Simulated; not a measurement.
# Run report: BNH₅SOF, molecular dynamics (part 1 of 5)

BNH₅SOF, computed with RKS r2SCANh-D4/6-31G*.

It belongs to a series of runs on one base structure; here: dynamics from the highest image of the converged band. Figures and captions count atoms from 1; the log counts them from 0 in places.

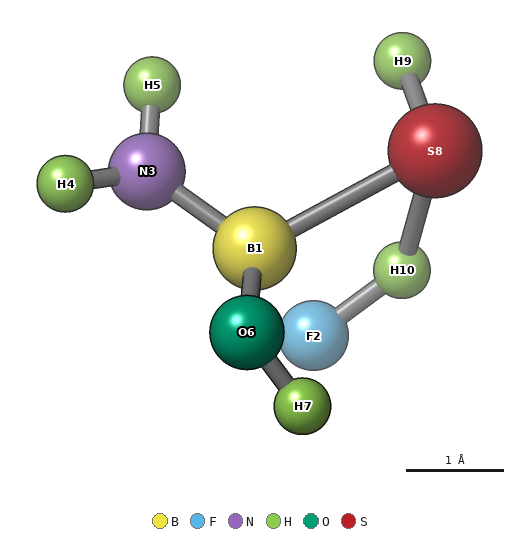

*The structure as given in the input (ball-and-stick view, seen at a tilt; atoms are numbered from 1 in the order of the input).*

Bond lengths as drawn: B–N 1.42 Å, B–O 1.37 Å, B–S 2.13 Å, F–H 1.15 Å, H–N 1.00 to 1.01 Å, H–O 0.96 Å and H–S 1.35 to 1.64 Å.

Summary

- outcome: finished
- mean temperature over the second half: 1499 K
- trajectory: 192 steps, 96 fs
- ensemble: nve
- temperature in the input: 100.0 K
- time step: 0.5 fs
- potential energy (last step): −17845.4294 eV
- mean-field energy (last step): −17845.3845 eV
- largest force (length of the vector) (last step): 2.865 eV/Å
- hardware: 2 threads of Arm Neoverse N1, 60 GiB of memory available, shared host
- wall time: 19 min (CPU time 37 min)
- peak memory: 0.2 GiB

So short a trajectory is not equilibrated.

The input
```yaml
crystal:
  periodic: [false, false, false]
  atoms:
    - { symbol: B, position_ang: [0.085834, 0.215712, -0.06632] }
    - { symbol: F, position_ang: [-0.175632, -0.424409, 1.47981] }
    - { symbol: "N", position_ang: [1.401716, 0.003812, -0.546055] }
    - { symbol: H, position_ang: [1.500739, -0.465308, -1.432728] }
    - { symbol: H, position_ang: [2.197631, 0.564372, -0.298042] }
    - { symbol: O, position_ang: [-0.991819, -0.173692, -0.819962] }
    - { symbol: H, position_ang: [-1.753776, -0.403889, -0.278422] }
    - { symbol: S, position_ang: [-0.210739, 2.093444, 0.891722] }
    - { symbol: H, position_ang: [1.059593, 2.308173, 1.281024] }
    - { symbol: H, position_ang: [-0.321247, 0.692485, 1.729474] }
basis:
  gaussian: { orbitals: "6-31G*" }
hamiltonian:
  xc: r2scanh
  dispersion: d4
md:
  timestep: 0.5
  n_steps: 192
  ensemble: nve
  temperature: 100.0
  initial_velocities: maxwell_boltzmann
  seed: 10209
```

Command:
```bash
dft run input.yaml --threads 2 --pin off --max-ram 3072MiB --backend cpu --events-out ev --progress --plain --runs-dir out
```

The program's output
```
Engine: dft, aarch64-unknown-linux-gnu
Functional definition: r2SCANh
  parameter a = 0.1
  parameter k0 = 0.174
  parameter k1 = 0.065
  parameter a1 = 4.9479
  exchange = (1 - a)*r2scan_x(k0 = k0, k1 = k1, a1 = a1) + a*exact_x
  correlation = r2scan_c
945 factors; integrals over basis functions are off by at most 6.1e-4 eV
mean field evaluation 1: about -17835.8792 eV, gradient 6.7e1 eV
mean field evaluation 2: about -17827.4476 eV, gradient 9.2e1 eV
mean field evaluation 4: about -17843.7126 eV, gradient 3.2e0 eV
mean field evaluation 8: about -17843.7420 eV, gradient 5.3e-2 eV
mean field evaluation 16: about -17843.7420 eV, gradient 8.5e-5 eV
mean field -17843.74204475 eV, -655.7454252217 hartree, gradient 8.5e-5 eV, S^2 0.000000; 0 other end points of the search recorded, 0 dependent functions left out
the calculation of the forces begins
reference -17843.74205085 eV, -655.7454254458 hartree; 25, 25 occupied and 64, 64 virtual orbitals, 945 factors
md step     0: t =     0.00 fs  T =   100.0 K  F+E_penalty+E_count = -17843.79211996 eV  E_kin = 0.103408 eV  conserved = -17843.68871196 eV  (25 SCF iters)
these checks for a lower state are left out or cut short: starts, cluster_reference, orbital_swaps, neighbouring_geometries, increment
945 factors; integrals over basis functions are off by at most 6.2e-4 eV
mean field -17843.73729413 eV, -655.7452506397 hartree, gradient 6.9e-6 eV, S^2 0.000000; 0 other end points of the search recorded, 0 dependent functions left out
the calculation of the forces begins
reference -17843.73730024 eV, -655.7452508644 hartree; 25, 25 occupied and 64, 64 virtual orbitals, 945 factors
md step     1: t =     0.50 fs  T =    95.5 K  F+E_penalty+E_count = -17843.78736106 eV  E_kin = 0.098798 eV  conserved = -17843.68856292 eV  (30 SCF iters)
[... from here on the SCF iterations and repeated set-up lines of each step are left out, up to the last step ...]
md step     2: t =     1.00 fs  T =    84.0 K  F+E_penalty+E_count = -17843.77516141 eV  E_kin = 0.086910 eV  conserved = -17843.68825122 eV  (30 SCF iters)
md step     3: t =     1.50 fs  T =    70.0 K  F+E_penalty+E_count = -17843.76030189 eV  E_kin = 0.072384 eV  conserved = -17843.68791818 eV  (30 SCF iters)
md step     4: t =     2.00 fs  T =    58.3 K  F+E_penalty+E_count = -17843.74797806 eV  E_kin = 0.060293 eV  conserved = -17843.68768524 eV  (23 SCF iters)
md step     5: t =     2.50 fs  T =    52.4 K  F+E_penalty+E_count = -17843.74185549 eV  E_kin = 0.054231 eV  conserved = -17843.68762434 eV  (24 SCF iters)
md step     6: t =     3.00 fs  T =    53.3 K  F+E_penalty+E_count = -17843.74290122 eV  E_kin = 0.055154 eV  conserved = -17843.68774703 eV  (24 SCF iters)
md step     7: t =     3.50 fs  T =    59.2 K  F+E_penalty+E_count = -17843.74919381 eV  E_kin = 0.061190 eV  conserved = -17843.68800418 eV  (24 SCF iters)
md step     8: t =     4.00 fs  T =    66.2 K  F+E_penalty+E_count = -17843.75672667 eV  E_kin = 0.068434 eV  conserved = -17843.68829268 eV  (30 SCF iters)
md step     9: t =     4.50 fs  T =    70.2 K  F+E_penalty+E_count = -17843.76106253 eV  E_kin = 0.072582 eV  conserved = -17843.68848033 eV  (31 SCF iters)
md step    10: t =     5.00 fs  T =    68.6 K  F+E_penalty+E_count = -17843.75939914 eV  E_kin = 0.070940 eV  conserved = -17843.68845951 eV  (30 SCF iters)
md step    11: t =     5.50 fs  T =    61.9 K  F+E_penalty+E_count = -17843.75218429 eV  E_kin = 0.063965 eV  conserved = -17843.68821882 eV  (30 SCF iters)
md step    12: t =     6.00 fs  T =    53.5 K  F+E_penalty+E_count = -17843.74320765 eV  E_kin = 0.055326 eV  conserved = -17843.68788209 eV  (30 SCF iters)
md step    13: t =     6.50 fs  T =    48.3 K  F+E_penalty+E_count = -17843.73765182 eV  E_kin = 0.049997 eV  conserved = -17843.68765530 eV  (23 SCF iters)
md step    14: t =     7.00 fs  T =    49.6 K  F+E_penalty+E_count = -17843.73897647 eV  E_kin = 0.051290 eV  conserved = -17843.68768682 eV  (23 SCF iters)
md step    15: t =     7.50 fs  T =    56.8 K  F+E_penalty+E_count = -17843.74670543 eV  E_kin = 0.058751 eV  conserved = -17843.68795425 eV  (23 SCF iters)
md step    16: t =     8.00 fs  T =    66.2 K  F+E_penalty+E_count = -17843.75675815 eV  E_kin = 0.068473 eV  conserved = -17843.68828530 eV  (30 SCF iters)
md step    17: t =     8.50 fs  T =    73.0 K  F+E_penalty+E_count = -17843.76402044 eV  E_kin = 0.075530 eV  conserved = -17843.68849034 eV  (30 SCF iters)
md step    18: t =     9.00 fs  T =    74.2 K  F+E_penalty+E_count = -17843.76523235 eV  E_kin = 0.076751 eV  conserved = -17843.68848122 eV  (27 SCF iters)
md step    19: t =     9.50 fs  T =    69.7 K  F+E_penalty+E_count = -17843.76040738 eV  E_kin = 0.072113 eV  conserved = -17843.68829408 eV  (30 SCF iters)
md step    20: t =    10.00 fs  T =    62.2 K  F+E_penalty+E_count = -17843.75235209 eV  E_kin = 0.064313 eV  conserved = -17843.68803860 eV  (30 SCF iters)
md step    21: t =    10.50 fs  T =    55.3 K  F+E_penalty+E_count = -17843.74500416 eV  E_kin = 0.057173 eV  conserved = -17843.68783090 eV  (24 SCF iters)
md step    22: t =    11.00 fs  T =    52.1 K  F+E_penalty+E_count = -17843.74160613 eV  E_kin = 0.053856 eV  conserved = -17843.68775049 eV  (23 SCF iters)
md step    23: t =    11.50 fs  T =    53.8 K  F+E_penalty+E_count = -17843.74342191 eV  E_kin = 0.055598 eV  conserved = -17843.68782402 eV  (23 SCF iters)
md step    24: t =    12.00 fs  T =    59.3 K  F+E_penalty+E_count = -17843.74929464 eV  E_kin = 0.061270 eV  conserved = -17843.68802440 eV  (25 SCF iters)
md step    25: t =    12.50 fs  T =    65.6 K  F+E_penalty+E_count = -17843.75608539 eV  E_kin = 0.067809 eV  conserved = -17843.68827601 eV  (30 SCF iters)
md step    26: t =    13.00 fs  T =    69.1 K  F+E_penalty+E_count = -17843.75989545 eV  E_kin = 0.071425 eV  conserved = -17843.68847017 eV  (30 SCF iters)
md step    27: t =    13.50 fs  T =    67.0 K  F+E_penalty+E_count = -17843.75779063 eV  E_kin = 0.069291 eV  conserved = -17843.68850001 eV  (31 SCF iters)
md step    28: t =    14.00 fs  T =    59.1 K  F+E_penalty+E_count = -17843.74943825 eV  E_kin = 0.061120 eV  conserved = -17843.68831854 eV  (31 SCF iters)
md step    29: t =    14.50 fs  T =    48.1 K  F+E_penalty+E_count = -17843.73777177 eV  E_kin = 0.049784 eV  conserved = -17843.68798766 eV  (30 SCF iters)
md step    30: t =    15.00 fs  T =    39.0 K  F+E_penalty+E_count = -17843.72796762 eV  E_kin = 0.040297 eV  conserved = -17843.68767109 eV  (24 SCF iters)
md step    31: t =    15.50 fs  T =    36.1 K  F+E_penalty+E_count = -17843.72491669 eV  E_kin = 0.037373 eV  conserved = -17843.68754416 eV  (25 SCF iters)
md step    32: t =    16.00 fs  T =    41.5 K  F+E_penalty+E_count = -17843.73057230 eV  E_kin = 0.042896 eV  conserved = -17843.68767584 eV  (24 SCF iters)
md step    33: t =    16.50 fs  T =    53.1 K  F+E_penalty+E_count = -17843.74290855 eV  E_kin = 0.054925 eV  conserved = -17843.68798327 eV  (30 SCF iters)
md step    34: t =    17.00 fs  T =    66.6 K  F+E_penalty+E_count = -17843.75716597 eV  E_kin = 0.068872 eV  conserved = -17843.68829377 eV  (30 SCF iters)
md step    35: t =    17.50 fs  T =    77.4 K  F+E_penalty+E_count = -17843.76847435 eV  E_kin = 0.080017 eV  conserved = -17843.68845730 eV  (30 SCF iters)
md step    36: t =    18.00 fs  T =    82.9 K  F+E_penalty+E_count = -17843.77418387 eV  E_kin = 0.085763 eV  conserved = -17843.68842059 eV  (30 SCF iters)
md step    37: t =    18.50 fs  T =    83.7 K  F+E_penalty+E_count = -17843.77474551 eV  E_kin = 0.086516 eV  conserved = -17843.68822973 eV  (30 SCF iters)
md step    38: t =    19.00 fs  T =    82.3 K  F+E_penalty+E_count = -17843.77304926 eV  E_kin = 0.085064 eV  conserved = -17843.68798500 eV  (26 SCF iters)
md step    39: t =    19.50 fs  T =    82.3 K  F+E_penalty+E_count = -17843.77288608 eV  E_kin = 0.085098 eV  conserved = -17843.68778797 eV  (30 SCF iters)
md step    40: t =    20.00 fs  T =    86.7 K  F+E_penalty+E_count = -17843.77734477 eV  E_kin = 0.089638 eV  conserved = -17843.68770725 eV  (30 SCF iters)
md step    41: t =    20.50 fs  T =    96.6 K  F+E_penalty+E_count = -17843.78770762 eV  E_kin = 0.099944 eV  conserved = -17843.68776409 eV  (30 SCF iters)
md step    42: t =    21.00 fs  T =   111.4 K  F+E_penalty+E_count = -17843.80311140 eV  E_kin = 0.115183 eV  conserved = -17843.68792844 eV  (30 SCF iters)
md step    43: t =    21.50 fs  T =   128.5 K  F+E_penalty+E_count = -17843.82103775 eV  E_kin = 0.132913 eV  conserved = -17843.68812512 eV  (30 SCF iters)
md step    44: t =    22.00 fs  T =   145.3 K  F+E_penalty+E_count = -17843.83851307 eV  E_kin = 0.150257 eV  conserved = -17843.68825629 eV  (31 SCF iters)
md step    45: t =    22.50 fs  T =   159.9 K  F+E_penalty+E_count = -17843.85362793 eV  E_kin = 0.165381 eV  conserved = -17843.68824670 eV  (30 SCF iters)
md step    46: t =    23.00 fs  T =   172.7 K  F+E_penalty+E_count = -17843.86666977 eV  E_kin = 0.178577 eV  conserved = -17843.68809299 eV  (30 SCF iters)
md step    47: t =    23.50 fs  T =   185.9 K  F+E_penalty+E_count = -17843.88012851 eV  E_kin = 0.192249 eV  conserved = -17843.68787931 eV  (30 SCF iters)
md step    48: t =    24.00 fs  T =   202.7 K  F+E_penalty+E_count = -17843.89738197 eV  E_kin = 0.209651 eV  conserved = -17843.68773107 eV  (29 SCF iters)
md step    49: t =    24.50 fs  T =   225.4 K  F+E_penalty+E_count = -17843.92078879 eV  E_kin = 0.233057 eV  conserved = -17843.68773132 eV  (30 SCF iters)
md step    50: t =    25.00 fs  T =   253.9 K  F+E_penalty+E_count = -17843.95042014 eV  E_kin = 0.262550 eV  conserved = -17843.68787001 eV  (30 SCF iters)
md step    51: t =    25.50 fs  T =   286.4 K  F+E_penalty+E_count = -17843.98419005 eV  E_kin = 0.296129 eV  conserved = -17843.68806144 eV  (30 SCF iters)
md step    52: t =    26.00 fs  T =   320.1 K  F+E_penalty+E_count = -17844.01915986 eV  E_kin = 0.330959 eV  conserved = -17843.68820122 eV  (29 SCF iters)
md step    53: t =    26.50 fs  T =   352.9 K  F+E_penalty+E_count = -17844.05317121 eV  E_kin = 0.364954 eV  conserved = -17843.68821750 eV  (29 SCF iters)
md step    54: t =    27.00 fs  T =   384.7 K  F+E_penalty+E_count = -17844.08596019 eV  E_kin = 0.397854 eV  conserved = -17843.68810603 eV  (29 SCF iters)
md step    55: t =    27.50 fs  T =   417.1 K  F+E_penalty+E_count = -17844.11923139 eV  E_kin = 0.431302 eV  conserved = -17843.68792966 eV  (28 SCF iters)
md step    56: t =    28.00 fs  T =   452.5 K  F+E_penalty+E_count = -17844.15571589 eV  E_kin = 0.467937 eV  conserved = -17843.68777890 eV  (28 SCF iters)
md step    57: t =    28.50 fs  T =   493.3 K  F+E_penalty+E_count = -17844.19778826 eV  E_kin = 0.510061 eV  conserved = -17843.68772685 eV  (28 SCF iters)
md step    58: t =    29.00 fs  T =   540.1 K  F+E_penalty+E_count = -17844.24629286 eV  E_kin = 0.558478 eV  conserved = -17843.68781526 eV  (28 SCF iters)
md step    59: t =    29.50 fs  T =   591.7 K  F+E_penalty+E_count = -17844.29993474 eV  E_kin = 0.611908 eV  conserved = -17843.68802707 eV  (28 SCF iters)
md step    60: t =    30.00 fs  T =   645.3 K  F+E_penalty+E_count = -17844.35554693 eV  E_kin = 0.667251 eV  conserved = -17843.68829610 eV  (28 SCF iters)
md step    61: t =    30.50 fs  T =   696.9 K  F+E_penalty+E_count = -17844.40914040 eV  E_kin = 0.720610 eV  conserved = -17843.68853057 eV  (28 SCF iters)
md step    62: t =    31.00 fs  T =   743.4 K  F+E_penalty+E_count = -17844.45735768 eV  E_kin = 0.768713 eV  conserved = -17843.68864425 eV  (28 SCF iters, 3 dispersion substeps)
md step    63: t =    31.50 fs  T =   783.4 K  F+E_penalty+E_count = -17844.49875090 eV  E_kin = 0.810137 eV  conserved = -17843.68861430 eV  (28 SCF iters, 3 dispersion substeps)
md step    64: t =    32.00 fs  T =   817.8 K  F+E_penalty+E_count = -17844.53412628 eV  E_kin = 0.845638 eV  conserved = -17843.68848840 eV  (28 SCF iters, 3 dispersion substeps)
md step    65: t =    32.50 fs  T =   848.4 K  F+E_penalty+E_count = -17844.56573520 eV  E_kin = 0.877361 eV  conserved = -17843.68837400 eV  (28 SCF iters, 3 dispersion substeps)
md step    66: t =    33.00 fs  T =   877.5 K  F+E_penalty+E_count = -17844.59571143 eV  E_kin = 0.907375 eV  conserved = -17843.68833607 eV  (28 SCF iters, 3 dispersion substeps)
md step    67: t =    33.50 fs  T =   905.7 K  F+E_penalty+E_count = -17844.62495941 eV  E_kin = 0.936567 eV  conserved = -17843.68839276 eV  (28 SCF iters, 3 dispersion substeps)
md step    68: t =    34.00 fs  T =   932.6 K  F+E_penalty+E_count = -17844.65286962 eV  E_kin = 0.964356 eV  conserved = -17843.68851396 eV  (28 SCF iters, 3 dispersion substeps)
md step    69: t =    34.50 fs  T =   956.6 K  F+E_penalty+E_count = -17844.67779166 eV  E_kin = 0.989154 eV  conserved = -17843.68863809 eV  (28 SCF iters, 3 dispersion substeps)
md step    70: t =    35.00 fs  T =   976.0 K  F+E_penalty+E_count = -17844.69794392 eV  E_kin = 1.009230 eV  conserved = -17843.68871419 eV  (28 SCF iters, 3 dispersion substeps)
md step    71: t =    35.50 fs  T =   989.8 K  F+E_penalty+E_count = -17844.71226523 eV  E_kin = 1.023561 eV  conserved = -17843.68870433 eV  (28 SCF iters, 3 dispersion substeps)
md step    72: t =    36.00 fs  T =   998.4 K  F+E_penalty+E_count = -17844.72100345 eV  E_kin = 1.032397 eV  conserved = -17843.68860667 eV  (28 SCF iters, 3 dispersion substeps)
md step    73: t =    36.50 fs  T =  1003.1 K  F+E_penalty+E_count = -17844.72573743 eV  E_kin = 1.037279 eV  conserved = -17843.68845842 eV  (28 SCF iters, 3 dispersion substeps)
md step    74: t =    37.00 fs  T =  1006.2 K  F+E_penalty+E_count = -17844.72882827 eV  E_kin = 1.040517 eV  conserved = -17843.68831174 eV  (28 SCF iters, 3 dispersion substeps)
md step    75: t =    37.50 fs  T =  1010.0 K  F+E_penalty+E_count = -17844.73258555 eV  E_kin = 1.044372 eV  conserved = -17843.68821404 eV  (27 SCF iters, 3 dispersion substeps)
md step    76: t =    38.00 fs  T =  1015.7 K  F+E_penalty+E_count = -17844.73854791 eV  E_kin = 1.050366 eV  conserved = -17843.68818191 eV  (28 SCF iters, 3 dispersion substeps)
md step    77: t =    38.50 fs  T =  1024.1 K  F+E_penalty+E_count = -17844.74723974 eV  E_kin = 1.059047 eV  conserved = -17843.68819308 eV  (27 SCF iters, 3 dispersion substeps)
md step    78: t =    39.00 fs  T =  1035.0 K  F+E_penalty+E_count = -17844.75849965 eV  E_kin = 1.070297 eV  conserved = -17843.68820230 eV  (28 SCF iters, 3 dispersion substeps)
md step    79: t =    39.50 fs  T =  1048.3 K  F+E_penalty+E_count = -17844.77218132 eV  E_kin = 1.084017 eV  conserved = -17843.68816405 eV  (28 SCF iters, 3 dispersion substeps)
md step    80: t =    40.00 fs  T =  1064.5 K  F+E_penalty+E_count = -17844.78882372 eV  E_kin = 1.100752 eV  conserved = -17843.68807131 eV  (28 SCF iters, 3 dispersion substeps)
md step    81: t =    40.50 fs  T =  1084.8 K  F+E_penalty+E_count = -17844.80973525 eV  E_kin = 1.121762 eV  conserved = -17843.68797342 eV  (28 SCF iters, 3 dispersion substeps)
md step    82: t =    41.00 fs  T =  1110.4 K  F+E_penalty+E_count = -17844.83623384 eV  E_kin = 1.148281 eV  conserved = -17843.68795243 eV  (28 SCF iters, 3 dispersion substeps)
md step    83: t =    41.50 fs  T =  1141.5 K  F+E_penalty+E_count = -17844.86843732 eV  E_kin = 1.180379 eV  conserved = -17843.68805819 eV  (28 SCF iters, 3 dispersion substeps)
md step    84: t =    42.00 fs  T =  1176.2 K  F+E_penalty+E_count = -17844.90454748 eV  E_kin = 1.216285 eV  conserved = -17843.68826248 eV  (28 SCF iters, 3 dispersion substeps)
md step    85: t =    42.50 fs  T =  1211.5 K  F+E_penalty+E_count = -17844.94127139 eV  E_kin = 1.252788 eV  conserved = -17843.68848318 eV  (27 SCF iters, 3 dispersion substeps)
md step    86: t =    43.00 fs  T =  1244.0 K  F+E_penalty+E_count = -17844.97504772 eV  E_kin = 1.286399 eV  conserved = -17843.68864832 eV  (27 SCF iters, 3 dispersion substeps)
md step    87: t =    43.50 fs  T =  1271.1 K  F+E_penalty+E_count = -17845.00317165 eV  E_kin = 1.314442 eV  conserved = -17843.68872979 eV  (27 SCF iters, 3 dispersion substeps)
md step    88: t =    44.00 fs  T =  1291.5 K  F+E_penalty+E_count = -17845.02429526 eV  E_kin = 1.335565 eV  conserved = -17843.68873036 eV  (28 SCF iters, 3 dispersion substeps)
md step    89: t =    44.50 fs  T =  1305.3 K  F+E_penalty+E_count = -17845.03842215 eV  E_kin = 1.349757 eV  conserved = -17843.68866526 eV  (28 SCF iters, 3 dispersion substeps)
md step    90: t =    45.00 fs  T =  1313.3 K  F+E_penalty+E_count = -17845.04665383 eV  E_kin = 1.358091 eV  conserved = -17843.68856250 eV  (28 SCF iters, 3 dispersion substeps)
md step    91: t =    45.50 fs  T =  1317.4 K  F+E_penalty+E_count = -17845.05072660 eV  E_kin = 1.362263 eV  conserved = -17843.68846371 eV  (28 SCF iters, 3 dispersion substeps)
md step    92: t =    46.00 fs  T =  1319.0 K  F+E_penalty+E_count = -17845.05234324 eV  E_kin = 1.363931 eV  conserved = -17843.68841216 eV  (28 SCF iters, 3 dispersion substeps)
md step    93: t =    46.50 fs  T =  1319.1 K  F+E_penalty+E_count = -17845.05250030 eV  E_kin = 1.364072 eV  conserved = -17843.68842849 eV  (28 SCF iters, 3 dispersion substeps)
md step    94: t =    47.00 fs  T =  1317.8 K  F+E_penalty+E_count = -17845.05118772 eV  E_kin = 1.362700 eV  conserved = -17843.68848739 eV  (28 SCF iters, 3 dispersion substeps)
md step    95: t =    47.50 fs  T =  1314.5 K  F+E_penalty+E_count = -17845.04778389 eV  E_kin = 1.359262 eV  conserved = -17843.68852146 eV  (28 SCF iters, 3 dispersion substeps)
md step    96: t =    48.00 fs  T =  1309.0 K  F+E_penalty+E_count = -17845.04206399 eV  E_kin = 1.353605 eV  conserved = -17843.68845853 eV  (28 SCF iters, 3 dispersion substeps)
md step    97: t =    48.50 fs  T =  1302.6 K  F+E_penalty+E_count = -17845.03524111 eV  E_kin = 1.346963 eV  conserved = -17843.68827845 eV  (27 SCF iters, 3 dispersion substeps)
md step    98: t =    49.00 fs  T =  1297.9 K  F+E_penalty+E_count = -17845.03019858 eV  E_kin = 1.342148 eV  conserved = -17843.68805049 eV  (28 SCF iters, 3 dispersion substeps)
md step    99: t =    49.50 fs  T =  1298.2 K  F+E_penalty+E_count = -17845.03038532 eV  E_kin = 1.342481 eV  conserved = -17843.68790474 eV  (28 SCF iters, 3 dispersion substeps)
md step   100: t =    50.00 fs  T =  1305.4 K  F+E_penalty+E_count = -17845.03786567 eV  E_kin = 1.349935 eV  conserved = -17843.68793054 eV  (28 SCF iters, 3 dispersion substeps)
md step   101: t =    50.50 fs  T =  1319.0 K  F+E_penalty+E_count = -17845.05202085 eV  E_kin = 1.363928 eV  conserved = -17843.68809276 eV  (27 SCF iters, 3 dispersion substeps)
md step   102: t =    51.00 fs  T =  1336.3 K  F+E_penalty+E_count = -17845.07009723 eV  E_kin = 1.381838 eV  conserved = -17843.68825897 eV  (27 SCF iters, 3 dispersion substeps)
md step   103: t =    51.50 fs  T =  1354.7 K  F+E_penalty+E_count = -17845.08918796 eV  E_kin = 1.400872 eV  conserved = -17843.68831578 eV  (28 SCF iters, 3 dispersion substeps)
md step   104: t =    52.00 fs  T =  1373.0 K  F+E_penalty+E_count = -17845.10799643 eV  E_kin = 1.419747 eV  conserved = -17843.68824919 eV  (28 SCF iters, 3 dispersion substeps)
md step   105: t =    52.50 fs  T =  1391.6 K  F+E_penalty+E_count = -17845.12716869 eV  E_kin = 1.439040 eV  conserved = -17843.68812885 eV  (28 SCF iters, 3 dispersion substeps)
```
